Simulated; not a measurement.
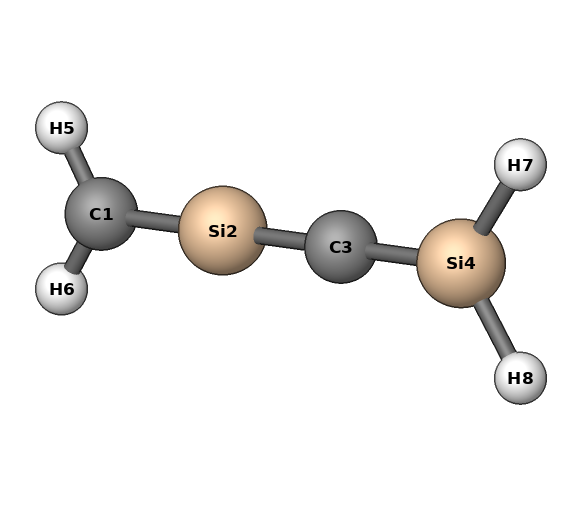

The questions are on Mulliken charges. Computed geometry: PBE0-D4/def2-TZVP optimisation. No frequency run is at hand to confirm it as a minimum. Method: RKS PBE0-D4/def2-TZVP.

List the Mulliken charges.

```
atom  value (e)
  C1      −0.47
 Si2       0.16
  C3      −0.25
 Si4       0.20
  H5       0.17
  H6       0.17
  H7       0.01
  H8       0.01
```

Mulliken values depend strongly on the basis set and can even reverse the polarity of a bond.

Run time: the PBE0-D4/def2-TZVP run behind this (8 atoms in its input) took 23 s (wall time) on 2 threads of Arm Neoverse V2. The host was shared, so the time is rough. The program was a development build.
